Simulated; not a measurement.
The polonium ion Po⁵⁺ in the configuration [Xe] 4f14 5d10 6s1 (high spin). Theory: scalar-relativistic Kohn-Sham, BLYP, spin-polarised, spherical densities, point nucleus (computed with the in-house radial solver).

```
Z 84
configuration [Xe] 4f14 5d10 6s1
relativity scalar-relativistic
functional b88,lyp
spin polarised
nucleus point
c 137.035999084
```

Wanted: the radial spin density.

The curve integrates to 1 unpaired electron, held by 6s (+1). Its largest value, 0.835 electrons/bohr, lies near r = 1.7 bohr. Regions of the opposite sign hold 0.0078 electrons in all, from the polarisation of filled shells.

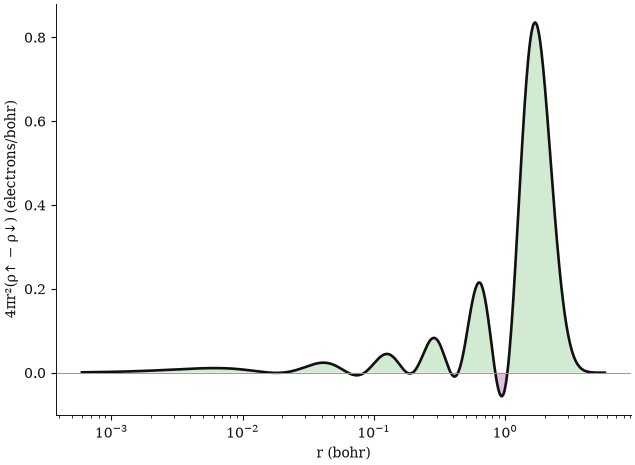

Run time: the run behind this took 0.29 s (wall time) on one thread (processor not recorded).
